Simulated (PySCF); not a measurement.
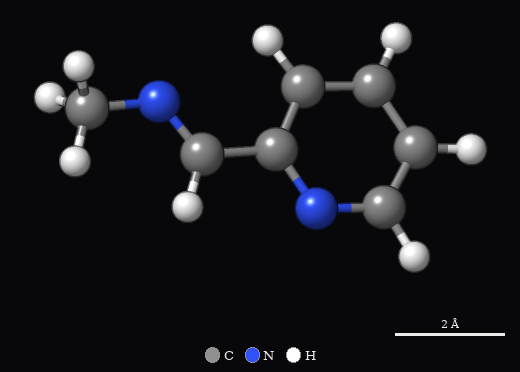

Starting structure of C₇H₈N₂. A ball-and-stick model, seen from a free direction.

The start comes from GFN2-xTB.

The calculation used PySCF, PBE0-D3(BJ)/def2-SVP geometry optimisation, gas phase.

```xyz
17

C     3.3846   -0.1556   -0.0145
N     2.0247    0.2363    0.1503
C     1.1052   -0.6254    0.1052
C    -0.2979   -0.2600    0.2642
C    -0.6930    1.0592    0.4969
C    -2.0415    1.3311    0.6336
C    -2.9478    0.2852    0.5333
C    -2.4542   -0.9909    0.2998
N    -1.1707   -1.2619    0.1698
H     3.9345    0.1387    0.8812
H     3.8002    0.4045   -0.8536
H     3.5175   -1.2320   -0.1900
H     1.2845   -1.6964   -0.0590
H     0.0606    1.8266    0.5633
H    -2.3843    2.3402    0.8143
H    -4.0091    0.4523    0.6320
H    -3.1204   -1.8400    0.2128
```

### Predict the outcome.

The atom that moves furthest after the best rigid fit is H11 (0.058 Å). By element the largest moves are H 0.058 Å, N 0.031 Å, C 0.027 Å. Among the contacts that change: C3–C4 1.459 → 1.475 Å, C5–H14 1.078 → 1.091 Å, C8–H17 1.083 → 1.096 Å, C1–H10 1.091 → 1.103 Å. After 4 geometry steps the energy has fallen by 0.045 eV. Largest force component: 0.48 eV/Å at the start, 0.021 eV/Å at the end. The run took of the order of 70 core-seconds on a shared host.

The structure at the end:

```xyz
17

C     3.3968   -0.1611   -0.0087
N     2.0392    0.2629    0.1542
C     1.1171   -0.6036    0.0947
C    -0.3069   -0.2531    0.2551
C    -0.7043    1.0700    0.4906
C    -2.0593    1.3358    0.6349
C    -2.9648    0.2785    0.5397
C    -2.4656   -1.0024    0.3026
N    -1.1712   -1.2677    0.1630
H     3.9791    0.1190    0.8847
H     3.8538    0.3825   -0.8520
H     3.5141   -1.2491   -0.1818
H     1.3010   -1.6823   -0.0801
H     0.0625    1.8437    0.5531
H    -2.4097    2.3540    0.8201
H    -4.0391    0.4401    0.6469
H    -3.1495   -1.8551    0.2226
```

The end point in the same view:

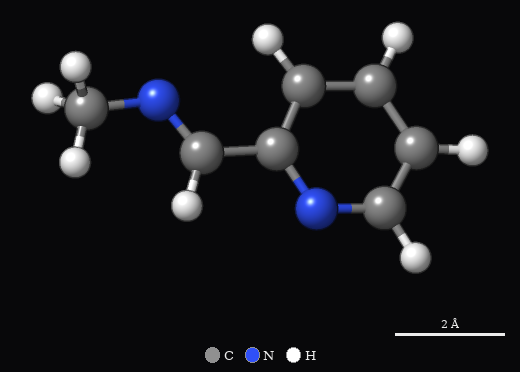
